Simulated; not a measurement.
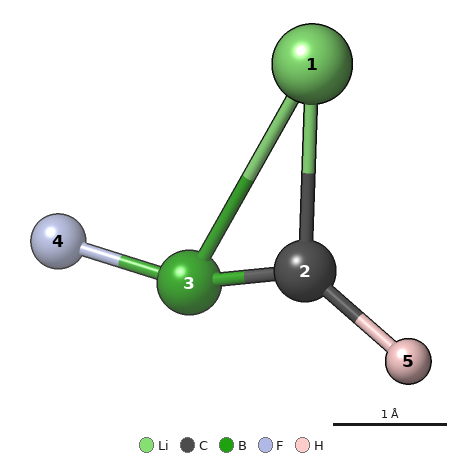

The picture comes from a calculation with the program.

Orthographic view. Atoms fade into the background with distance from the viewer. Geometry: atoms displaced at random (about 0.07 Å) from a stationary point of GFN2-xTB.

Write a Z-matrix (Å, degrees) in the order of the atom numbers, with these reference atoms: 2 to 1; 3 to 2, 1; 4 to 3, 2, 1; 5 to 2, 3, 4.

```
Li 
C    1   1.875
B    2   1.229   1   102.0
F    3   1.312   2   156.6   1   -18.1
H    2   1.260   3   133.6   4   169.1
```

The CCSD(T)/def2-TZVPP run behind this (5 atoms in its input) took 15 s (wall time) on 4 threads (processor not recorded). The program was a development build.
